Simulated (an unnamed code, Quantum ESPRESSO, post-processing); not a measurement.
# Thickness dependence of 1T-CaF2, part 7 of 7

What does each added layer of 1T-CaF2 bring in screening, and what does it do to the gap?

Quantum ESPRESSO 7.5; plane-wave DFT, LDA, GBRV ultrasoft pseudopotentials; geometry by the unnamed code with PAW datasets.

So far. Step 14 (Bands along a path, 2 layers: no field): Along this path the valence top lies between K and Γ and the conduction bottom at Γ. Step 20 (Potential by pp.x, 3 layers): The slope in the vacuum is 0.100 eV/Å for an applied 0.10 V/Å, as it should be.

### 21. Bands along a path, 3 layers: no field

n3.f0.bands.in

```
&control
  prefix = 'n3.f0.bands'
  outdir = './out'
  pseudo_dir = './pseudo'
  calculation = 'bands'
  tefield = .true.
  dipfield = .true.
/
&system
  ibrav = 0
  nat = 9
  ntyp = 2
  ecutwfc = 40
  ecutrho = 200
  occupations = 'smearing'
  smearing = 'fd'
  degauss = 0.004
  edir = 3
  emaxpos = 0.97
  eopreg = 0.04
  eamp = 0.0
  nbnd = 40
/
&electrons
  conv_thr = 1e-07
  mixing_beta = 0.4
  electron_maxstep = 120
  mixing_mode = 'local-TF'
/
ATOMIC_SPECIES
  F   18.9984  f_lda_v1.4.uspp.F.UPF
  Ca  40.0780  ca_lda_v1.uspp.F.UPF
CELL_PARAMETERS angstrom
  3.58657183642591 -0.00000000000000 0.00000000000000
  -1.79328591821295 3.10606232284264 -0.00000000000000
  0.00000000000000 -0.00000000000000 29.11383568850000
ATOMIC_POSITIONS crystal
  F   0.666666666667 0.333333333333 0.317451502144
  Ca  0.000000000000 0.000000000000 0.350598931908
  F   0.333333333333 0.666666666667 0.383657267175
  F   0.666666666667 0.333333333333 0.466956710915
  Ca  0.000000000000 -0.000000000000 0.500000029178
  F   0.333333333333 0.666666666667 0.533043361558
  F   0.666666666667 0.333333333333 0.616342702860
  Ca  0.000000000000 -0.000000000000 0.649401027380
  F   0.333333333333 0.666666666667 0.682548466882
K_POINTS crystal_b
4
  0.0000000000 0.0000000000 0.0000000000 12
  0.5000000000 0.0000000000 0.0000000000 12
  0.3333333333 0.3333333333 0.0000000000 12
  0.0000000000 0.0000000000 0.0000000000 1
```

Started as:

```console
$ cp -r out/n3.f0.save out/n3.f0.bands.save
$ cp out/n3.f0.xml out/n3.f0.bands.xml
$ OMP_NUM_THREADS=1 mpirun -n 4 pw.x -nk 4 -in n3.f0.bands.in > n3.f0.bands.out
```

What it wrote:

```text
[banner, memory and clock lines left out]
Program PWSCF v.7.5 starts

          URL

     Presently no symmetry can be used with electric field

     Atomic positions and unit cell read from directory:
     ./out/n3.f0.bands.save/

     G-vector sticks info

     bravais-lattice index     =            0
     lattice parameter (alat)  =       6.7776  a.u.
     unit-cell volume          =    2188.6974 (a.u.)^3
     number of atoms/cell      =            9
     number of atomic types    =            2
     number of electrons       =        72.00
     number of Kohn-Sham states=           40
     kinetic-energy cutoff     =      40.0000  Ry
     charge density cutoff     =     200.0000  Ry
     Exchange-correlation= SLA  PZ   NOGX NOGC
                           (   1   1   0   0   0   0   0)

     celldm(1)=   6.777638  celldm(2)=   0.000000  celldm(3)=   0.000000
     celldm(4)=   0.000000  celldm(5)=   0.000000  celldm(6)=   0.000000

     crystal axes: (cart. coord. in units of alat)
               a(1) = (   1.000000  -0.000000   0.000000 )
               a(2) = (  -0.500000   0.866025  -0.000000 )
               a(3) = (   0.000000  -0.000000   8.117455 )

     reciprocal axes: (cart. coord. in units 2 pi/alat)
               b(1) = (  1.000000  0.577350  0.000000 )
               b(2) = (  0.000000  1.154701  0.000000 )
               b(3) = (  0.000000  0.000000  0.123191 )

     PseudoPot. # 1 for F  read from file:
     ./pseudo/f_lda_v1.4.uspp.F.UPF
     Pseudo is Ultrasoft, Zval =  7.0
     Generated by new atomic code, or converted to UPF format
     Using radial grid of  799 points,  4 beta functions with:
                l(1) =   0
                l(2) =   0
                l(3) =   1
                l(4) =   1
     Q(r) pseudized with  8 coefficients,  rinner =    0.950   0.950   0.950

     PseudoPot. # 2 for Ca read from file:
     ./pseudo/ca_lda_v1.uspp.F.UPF
     Pseudo is Ultrasoft + core correction, Zval = 10.0
     Generated by new atomic code, or converted to UPF format
     Using radial grid of  845 points,  6 beta functions with:
                l(1) =   0
                l(2) =   0
                l(3) =   1
                l(4) =   1
                l(5) =   2
                l(6) =   2
     Q(r) pseudized with  8 coefficients,  rinner =    1.500   1.500   1.500
                                                       1.500   1.500

     atomic species   valence    mass     pseudopotential
     F                 7.00    18.99840     F ( 1.00)
     Ca               10.00    40.07800     Ca( 1.00)

     No symmetry found

   Cartesian axes

     site n.     atom                  positions (alat units)
         1        F      tau(   1) = (   0.5000000   0.2886751   2.5768983  )
         2        Ca     tau(   2) = (   0.0000000   0.0000000   2.8459711  )
         3        F      tau(   3) = (  -0.0000000   0.5773503   3.1143206  )
         4        F      tau(   4) = (   0.5000000   0.2886751   3.7905001  )
         5        Ca     tau(   5) = (   0.0000000  -0.0000000   4.0587278  )
         6        F      tau(   6) = (  -0.0000000   0.5773503   4.3269555  )
         7        F      tau(   7) = (   0.5000000   0.2886751   5.0031342  )
         8        Ca     tau(   8) = (   0.0000000  -0.0000000   5.2714837  )
         9        F      tau(   9) = (  -0.0000000   0.5773503   5.5405565  )

     number of k points=    37  Fermi-Dirac smearing, width (Ry)=  0.0040
                       cart. coord. in units 2pi/alat
        k(    1) = (   0.0000000   0.0000000   0.0000000), wk =   0.0540541
        k(    2) = (   0.0416667   0.0240563   0.0000000), wk =   0.0540541
        k(    3) = (   0.0833333   0.0481125   0.0000000), wk =   0.0540541
        k(    4) = (   0.1250000   0.0721688   0.0000000), wk =   0.0540541
        k(    5) = (   0.1666667   0.0962250   0.0000000), wk =   0.0540541
        k(    6) = (   0.2083333   0.1202813   0.0000000), wk =   0.0540541
        k(    7) = (   0.2500000   0.1443376   0.0000000), wk =   0.0540541
        k(    8) = (   0.2916667   0.1683938   0.0000000), wk =   0.0540541
        k(    9) = (   0.3333333   0.1924501   0.0000000), wk =   0.0540541
        k(   10) = (   0.3750000   0.2165064   0.0000000), wk =   0.0540541
        k(   11) = (   0.4166667   0.2405626   0.0000000), wk =   0.0540541
        k(   12) = (   0.4583333   0.2646189   0.0000000), wk =   0.0540541
        k(   13) = (   0.5000000   0.2886751   0.0000000), wk =   0.0540541
        k(   14) = (   0.4861111   0.3127314   0.0000000), wk =   0.0540541
        k(   15) = (   0.4722222   0.3367877   0.0000000), wk =   0.0540541
        k(   16) = (   0.4583333   0.3608439   0.0000000), wk =   0.0540541
        k(   17) = (   0.4444444   0.3849002   0.0000000), wk =   0.0540541
        k(   18) = (   0.4305556   0.4089564   0.0000000), wk =   0.0540541
        k(   19) = (   0.4166667   0.4330127   0.0000000), wk =   0.0540541
        k(   20) = (   0.4027778   0.4570690   0.0000000), wk =   0.0540541
        k(   21) = (   0.3888889   0.4811252   0.0000000), wk =   0.0540541
        k(   22) = (   0.3750000   0.5051815   0.0000000), wk =   0.0540541
        k(   23) = (   0.3611111   0.5292377   0.0000000), wk =   0.0540541
        k(   24) = (   0.3472222   0.5532940   0.0000000), wk =   0.0540541
        k(   25) = (   0.3333333   0.5773503   0.0000000), wk =   0.0540541
        k(   26) = (   0.3055556   0.5292377   0.0000000), wk =   0.0540541
        k(   27) = (   0.2777778   0.4811252   0.0000000), wk =   0.0540541
        k(   28) = (   0.2500000   0.4330127   0.0000000), wk =   0.0540541
        k(   29) = (   0.2222222   0.3849002   0.0000000), wk =   0.0540541
        k(   30) = (   0.1944444   0.3367877   0.0000000), wk =   0.0540541
        k(   31) = (   0.1666667   0.2886751   0.0000000), wk =   0.0540541
        k(   32) = (   0.1388889   0.2405626   0.0000000), wk =   0.0540541
        k(   33) = (   0.1111111   0.1924501   0.0000000), wk =   0.0540541
        k(   34) = (   0.0833333   0.1443376   0.0000000), wk =   0.0540541
        k(   35) = (   0.0555556   0.0962250   0.0000000), wk =   0.0540541
        k(   36) = (   0.0277778   0.0481125   0.0000000), wk =   0.0540541
        k(   37) = (   0.0000000   0.0000000   0.0000000), wk =   0.0540541

     Dense  grid:   104635 G-vectors     FFT dimensions: (  32,  32, 250)

     Smooth grid:    75011 G-vectors     FFT dimensions: (  27,  27, 225)

     The potential is recalculated from file :
     ./out/n3.f0.bands.save/charge-density

     negative rho (up, down):  3.441E-04 0.000E+00

     Adding external electric field

     Computed dipole along edir(3) :
[...]
-5.5797  -5.5777  -5.5252  -5.3560  -5.2735  -5.2500  -5.0579  -5.0082
    -4.9164  -4.9009  -4.8261  -4.7697   3.5611   3.9710   3.9959   4.0532

          k = 0.4028 0.4571 0.0000 (  9357 PWs)   bands (ev):

   -40.0565 -40.0528 -40.0528 -24.1472 -24.1286 -24.1229 -23.6797 -23.6646
   -23.6638 -21.4223 -21.4096 -21.4042 -21.1122 -21.1071 -21.1050 -20.6527
   -20.6483 -20.6467  -6.2848  -6.2146  -6.1972  -5.9532  -5.8181  -5.6852
    -5.6319  -5.6249  -5.5867  -5.3100  -5.2284  -5.2231  -5.0597  -4.9909
    -4.9179  -4.9035  -4.8368  -4.7952   3.5663   4.0282   4.0469   4.1218

          k = 0.3889 0.4811 0.0000 (  9365 PWs)   bands (ev):

   -40.0556 -40.0520 -40.0519 -24.1112 -24.0934 -24.0884 -23.7344 -23.7200
   -23.7197 -21.4199 -21.4072 -21.4018 -21.0597 -21.0541 -21.0513 -20.6929
   -20.6881 -20.6860  -6.2249  -6.1661  -6.1631  -5.9688  -5.8349  -5.7109
    -5.6825  -5.6791  -5.6390  -5.2632  -5.1974  -5.1825  -5.0639  -4.9776
    -4.9207  -4.9125  -4.8472  -4.8224   3.5692   4.0776   4.1054   4.1881

          k = 0.3750 0.5052 0.0000 (  9381 PWs)   bands (ev):

   -40.0549 -40.0512 -40.0512 -24.0720 -24.0552 -24.0509 -23.7893 -23.7751
   -23.7750 -21.4177 -21.4050 -21.3996 -21.0075 -21.0014 -20.9983 -20.7354
   -20.7301 -20.7276  -6.1664  -6.1348  -6.1104  -5.9814  -5.8482  -5.7573
    -5.7416  -5.7072  -5.6772  -5.2190  -5.1727  -5.1368  -5.0706  -4.9696
    -4.9283  -4.9242  -4.8567  -4.8491   3.5704   4.1058   4.1698   4.2338

          k = 0.3611 0.5292 0.0000 (  9369 PWs)   bands (ev):

   -40.0543 -40.0506 -40.0506 -24.0302 -24.0146 -24.0112 -23.8430 -23.8282
   -23.8281 -21.4160 -21.4032 -21.3979 -20.9569 -20.9506 -20.9471 -20.7791
   -20.7734 -20.7705  -6.1293  -6.0890  -6.0596  -5.9912  -5.8582  -5.8091
    -5.8036  -5.7179  -5.7037  -5.1815  -5.1490  -5.0926  -5.0796  -4.9681
    -4.9494  -4.9271  -4.8718  -4.8655   3.5708   4.1167   4.2380   4.2992

          k = 0.3472 0.5533 0.0000 (  9395 PWs)   bands (ev):

   -40.0539 -40.0502 -40.0502 -23.9865 -23.9728 -23.9703 -23.8940 -23.8776
   -23.8772 -21.4148 -21.4021 -21.3967 -20.9092 -20.9028 -20.8992 -20.8228
   -20.8167 -20.8135  -6.1147  -6.0359  -6.0176  -5.9982  -5.8660  -5.8564
    -5.8514  -5.7230  -5.7192  -5.1559  -5.1270  -5.0927  -5.0504  -4.9734
    -4.9730  -4.9289  -4.8851  -4.8745   3.5707   4.1206   4.3081   4.3724

          k = 0.3333 0.5774 0.0000 (  9417 PWs)   bands (ev):

   -40.0537 -40.0501 -40.0500 -23.9438 -23.9438 -23.9379 -23.9379 -23.9115
   -23.9115 -21.4144 -21.4016 -21.3963 -20.8654 -20.8654 -20.8592 -20.8592
   -20.8553 -20.8553  -6.1108  -6.0066  -6.0066  -5.9964  -5.8840  -5.8680
    -5.8680  -5.7242  -5.7242  -5.1469  -5.1080  -5.1080  -5.0262  -4.9838
    -4.9838  -4.9296  -4.8837  -4.8837   3.5707   4.1216   4.3781   4.3781

          k = 0.3056 0.5292 0.0000 (  9377 PWs)   bands (ev):

   -40.0544 -40.0507 -40.0507 -24.0212 -24.0054 -24.0017 -23.8523 -23.8375
   -23.8375 -21.4160 -21.4033 -21.3980 -20.9423 -20.9359 -20.9323 -20.7929
   -20.7873 -20.7844  -6.1193  -6.0610  -6.0421  -6.0115  -5.8715  -5.8177
    -5.8162  -5.7180  -5.7143  -5.1739  -5.1480  -5.0892  -5.0721  -5.0074
    -4.9233  -4.9188  -4.9020  -4.8416   3.5705   4.1180   4.2540   4.3103

          k = 0.2778 0.4811 0.0000 (  9355 PWs)   bands (ev):

   -40.0566 -40.0529 -40.0529 -24.0762 -24.0574 -24.0512 -23.7718 -23.7567
   -23.7561 -21.4195 -21.4074 -21.4023 -21.0026 -20.9962 -20.9931 -20.7449
   -20.7405 -20.7388  -6.1390  -6.1112  -6.0877  -6.0228  -5.8748  -5.7607
    -5.7414  -5.7079  -5.6994  -5.2209  -5.1986  -5.1256  -5.1066  -5.0276
    -4.9174  -4.8943  -4.8497  -4.7815   3.5660   4.1038   4.1568   4.1965

          k = 0.2500 0.4330 0.0000 (  9325 PWs)   bands (ev):

   -40.0605 -40.0568 -40.0568 -24.1034 -24.0818 -24.0728 -23.7076 -23.6895
   -23.6856 -21.4204 -21.4094 -21.4050 -21.0427 -21.0365 -21.0339 -20.7247
   -20.7216 -20.7212  -6.1688  -6.1040  -6.0991  -6.0429  -5.8885  -5.7337
    -5.7156  -5.7056  -5.6866  -5.2546  -5.2533  -5.1657  -5.1352  -5.0531
    -4.9283  -4.8448  -4.7903  -4.7305   3.5455   4.0579   4.0925   4.1053

          k = 0.2222 0.3849 0.0000 (  9327 PWs)   bands (ev):

   -40.0660 -40.0623 -40.0622 -24.1019 -24.0774 -24.0654 -23.6649 -23.6420
   -23.6334 -21.4122 -21.4030 -21.3997 -21.0637 -21.0574 -21.0554 -20.7343
   -20.7314 -20.7313  -6.1693  -6.0876  -6.0744  -6.0563  -5.9177  -5.7408
    -5.7344  -5.7222  -5.6889  -5.3102  -5.2617  -5.1811  -5.1487  -5.0853
    -4.9384  -4.7870  -4.7422  -4.7002   3.4882   3.9633   4.0367   4.0432

          k = 0.1944 0.3368 0.0000 (  9337 PWs)   bands (ev):

   -40.0729 -40.0691 -40.0691 -24.0728 -24.0455 -24.0302 -23.6453 -23.6170
   -23.6034 -21.3909 -21.3838 -21.3819 -21.0684 -21.0617 -21.0601 -20.7726
   -20.7686 -20.7674  -6.1400  -6.1138  -6.0432  -6.0046  -5.9502  -5.7775
    -5.7713  -5.7589  -5.7201  -5.3654  -5.2417  -5.1663  -5.1501  -5.1089
    -4.9538  -4.7301  -4.7072  -4.6963   3.3695   3.8197   3.9884   3.9978

          k = 0.1667 0.2887 0.0000 (  9337 PWs)   bands (ev):

   -40.0807 -40.0770 -40.0769 -24.0197 -23.9895 -23.9704 -23.6465 -23.6133
   -23.5949 -21.3584 -21.3533 -21.3526 -21.0588 -21.0515 -21.0502 -20.8348
   -20.8298 -20.8276  -6.1505  -6.0995  -6.0107  -5.9895  -5.9299  -5.8284
    -5.8102  -5.8088  -5.7707  -5.3973  -5.2046  -5.1755  -5.1280  -5.0819
    -4.9769  -4.7248  -4.6877  -4.6764   3.1761   3.6191   3.9418   3.9658

          k = 0.1389 0.2406 0.0000 (  9341 PWs)   bands (ev):

   -40.0889 -40.0851 -40.0851 -23.9481 -23.9153 -23.8916 -23.6628 -23.6255
   -23.6036 -21.3223 -21.3185 -21.3184 -21.0353 -21.0274 -21.0262 -20.9149
   -20.9094 -20.9067  -6.1759  -6.1051  -5.9893  -5.9685  -5.9328  -5.8774
    -5.8449  -5.8410  -5.8264  -5.3685  -5.2071  -5.1452  -5.0774  -5.0324
    -5.0027  -4.7765  -4.6859  -4.6374   2.9197   3.3705   3.8473   3.9495

          k = 0.1111 0.1925 0.0000 (  9333 PWs)   bands (ev):

   -40.0968 -40.0931 -40.0930 -23.8667 -23.8328 -23.8018 -23.6853 -23.6460
   -23.6226 -21.2909 -21.2877 -21.2877 -21.0048 -20.9998 -20.9993 -20.9971
   -20.9910 -20.9900  -6.1837  -6.1367  -6.0012  -5.9950  -5.9366  -5.9348
    -5.8924  -5.8515  -5.8435  -5.2728  -5.1995  -5.0918  -5.0318  -5.0118
    -4.9793  -4.8454  -4.7021  -4.6118   2.6336   3.1037   3.6849   3.9445

          k = 0.0833 0.1443 0.0000 (  9313 PWs)   bands (ev):

   -40.1039 -40.1001 -40.1000 -23.7884 -23.7662 -23.7122 -23.6934 -23.6637
   -23.6444 -21.2683 -21.2654 -21.2653 -21.0945 -21.0898 -21.0879 -20.9573
   -20.9488 -20.9479  -6.1718  -6.1603  -6.0419  -6.0383  -5.9886  -5.9732
    -5.9512  -5.8616  -5.8217  -5.1672  -5.1513  -5.0415  -5.0170  -4.9700
    -4.9317  -4.9093  -4.7341  -4.6003   2.3580   2.8538   3.5093   3.9400

          k = 0.0556 0.0962 0.0000 (  9305 PWs)   bands (ev):

   -40.1094 -40.1056 -40.1055 -23.7606 -23.7399 -23.6717 -23.6653 -23.6401
   -23.6282 -21.2542 -21.2514 -21.2513 -21.1720 -21.1683 -21.1673 -20.9181
   -20.9095 -20.9087  -6.1715  -6.1433  -6.0765  -6.0700  -6.0319  -6.0210
    -6.0015  -5.9054  -5.7942  -5.1578  -5.0507  -4.9923  -4.9699  -4.9354
    -4.9312  -4.8939  -4.7784  -4.6012   2.1301   2.6514   3.3631   3.9271

          k = 0.0278 0.0481 0.0000 (  9307 PWs)   bands (ev):

   -40.1129 -40.1091 -40.1090 -23.7720 -23.7348 -23.6828 -23.6333 -23.5952
   -23.5745 -21.2468 -21.2440 -21.2438 -21.2253 -21.2223 -21.2220 -20.8907
   -20.8821 -20.8812  -6.1733  -6.1155  -6.1020  -6.0711  -6.0600  -6.0574
    -6.0332  -5.9599  -5.7838  -5.1832  -4.9828  -4.9544  -4.9170  -4.9086
    -4.9046  -4.8715  -4.8295  -4.6090   1.9798   2.5197   3.2678   3.9108

          k = 0.0000 0.0000 0.0000 (  9279 PWs)   bands (ev):

   -40.1141 -40.1103 -40.1102 -23.7768 -23.7369 -23.6875 -23.6182 -23.5774
   -23.5550 -21.2445 -21.2445 -21.2417 -21.2417 -21.2415 -21.2415 -20.8809
   -20.8723 -20.8714  -6.1724  -6.1109  -6.1109  -6.0709  -6.0709  -6.0441
    -6.0441  -5.9995  -5.7820  -5.1978  -4.9445  -4.9445  -4.8985  -4.8985
    -4.8789  -4.8648  -4.8648  -4.6138   1.9273   2.4740   3.2348   3.9035

     XML data file, pseudopotentials, collected wavefunctions

[key lines of the parts left out:]
Dipole field          0.0000 Ry au,
```

Read from the output:

```
dipole along the normal              : 0 e·Å
valence top, on the run's zero       : -4.600 eV
conduction bottom, on the run's zero : 1.927 eV
gap by band count                    : 6.527 eV
```

Band numbers count within the set of bands kept for display. The electronic bands at the labelled points (eV, zero at the highest filled level of the SCF mesh; v1 is the highest filled band, c1 the lowest empty one):

```csv
point,v4,v3,v2,v1,c1
Γ,-0.28,-0.26,-0.26,-0.01,6.53
M,-0.34,-0.32,-0.19,-0.09,8.12
K,-0.38,-0.33,-0.28,-0.28,8.17
Γ,-0.28,-0.26,-0.26,-0.01,6.53
```

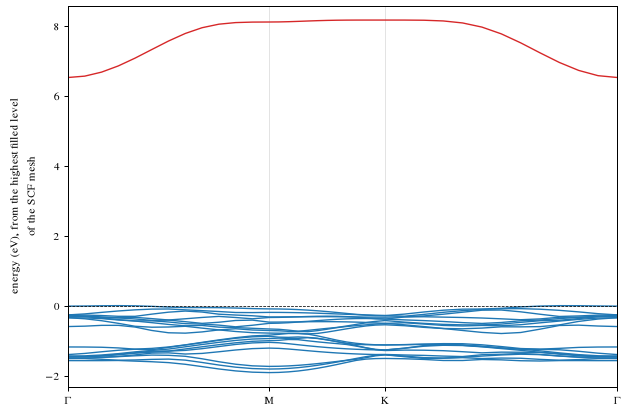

Electronic bands along the path; lines of filled and empty bands in two colours.

Along this path the valence top lies between Γ and M and the conduction bottom at Γ.

### 22. Polarisability from the dipole between 0 and 0.1 V/A, 3 layers

Read from the output:

* polarisability a cell: 5.561 Å³
* sheet polarisability 4πα/A: 6.273 Å

The change of the potential energy, second field less first by z:

| z (Å) | change of the potential energy, second field less first (eV) |
| --- | --- |
| 0.0 | -0.571 |
| 2.5 | -0.892 |
| 5.0 | -0.642 |
| 7.5 | -0.393 |
| 10.0 | -0.234 |
| 12.5 | -0.104 |
| 15.0 | 0.0157 |
| 17.5 | 0.166 |
| 20.0 | 0.270 |
| 22.5 | 0.481 |
| 25.0 | 0.731 |
| 27.5 | 0.981 |

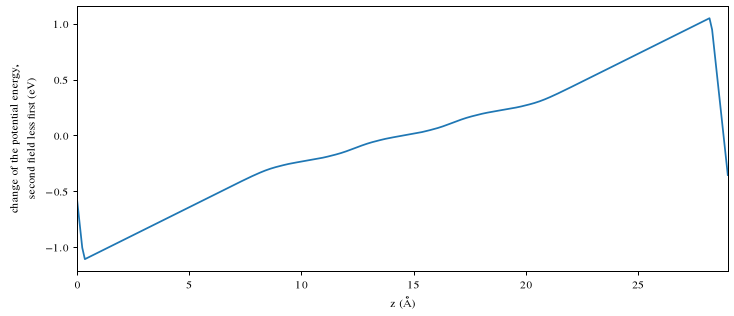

Change of the potential energy, second field less first against z.

### 23. The series side by side

All levels:

```csv
level,sheet polarisability (Å),gap without a field (eV),vacuum over the valence top of the mesh (eV)
1 layer,2.086,7.054,9.162
2 layers,4.187,6.702,9.15
3 layers,6.273,6.527,9.106
```

### 24. The arithmetic

From 2 to 3 layers, over the growth of the distance between the outermost mean planes: (6.273 − 4.187) Å / 4.342 Å = 0.480 = 1 − 1/ε, so ε = 1.9.

### 25. What came out

```
4πα/A of 1 layer                         : 2.09 Å
gap along the path, 1 layer              : 7.05 eV
Kohn-Sham ionisation potential, 1 layer  : 9.16 eV
4πα/A of 2 layers                        : 4.19 Å
gap along the path, 2 layers             : 6.70 eV
Kohn-Sham ionisation potential, 2 layers : 9.15 eV
4πα/A of 3 layers                        : 6.27 Å
gap along the path, 3 layers             : 6.53 eV
Kohn-Sham ionisation potential, 3 layers : 9.10 eV
```

In words: The sheet polarisability 4πα/A grows as 2.09, 4.19 and 6.27 Å for 1, 2 and 3 layers (LDA, GBRV ultrasoft). The last layer adds 4.34 Å between the outermost mean planes and 2.09 Å of 4πα/A; 1 − 1/ε = 0.480 gives ε = 1.9 along the normal for the stacked crystal at this spacing. The gap runs 7.05, 6.70 and 6.53 eV, falling with each layer as bands that reach between the layers split. The single layer was relaxed under plain PBE (a = 3.607 Å), the stacks with a dispersion correction (a = 3.588 Å for two layers), so the first step mixes stacking with a strain of -0.5 %. The nearest atoms of neighbouring layers lie 3.19 Å apart. On the path the edges lie as follows: between K and Γ to Γ for 2 and between Γ and M to Γ for 3 (valence top to conduction bottom, by number of layers). One stacking was chosen. The ions are clamped in the field. Semilocal gaps are too small and shrink less with thickness than quasiparticle gaps, which also feel the screening by neighbours.

[Logs are printed without paths, hosts, clocks, repeated set-up lines and the standing remarks that a program may print on its own settings, such as how far it seeks lower states.]

[Hosts, paths, dates, database ids (printed as entryN), source tags and the programs' standing remarks are cut or masked in the printed files.]

[Maps of the electrostatic potential energy from the unnamed code leave out the sawtooth potential of an applied field or a dipole correction, so their vacuum need not be flat; planar profiles and work functions include it.]
